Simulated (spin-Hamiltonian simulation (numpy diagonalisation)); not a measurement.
# EPR of a boron centre at 9.8, 24 and 130 GHz

Powder spectra of a spin-1/2 centre with a boron nucleus, simulated with one spin Hamiltonian at three microwave frequencies and drawn against g in place of the field. Parameters: spin S = 1/2; g = 2.0065, 2.0136 and 2.0039 along x, y and z; A⊥(¹¹B) = 109 MHz and A∥(¹¹B) = 144 MHz. The lines are 3 mT wide (peak to peak).

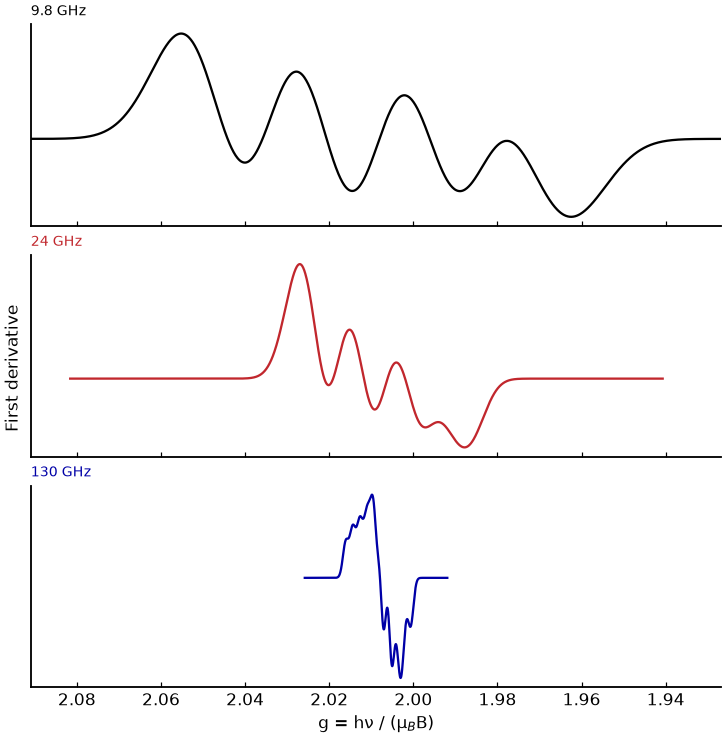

On this scale the two ends of the g tensor, 2.0136 and 2.0039, stay in place. In field they move apart in proportion to the frequency: 1.68 mT at 9.8 GHz and 22.3 mT at 130 GHz. The hyperfine splitting by ¹¹B is about the same in field at each frequency, so on the g scale it shrinks as the frequency grows. A fifth of natural boron is ¹⁰B, whose spin of 3 adds seven lines of its own.
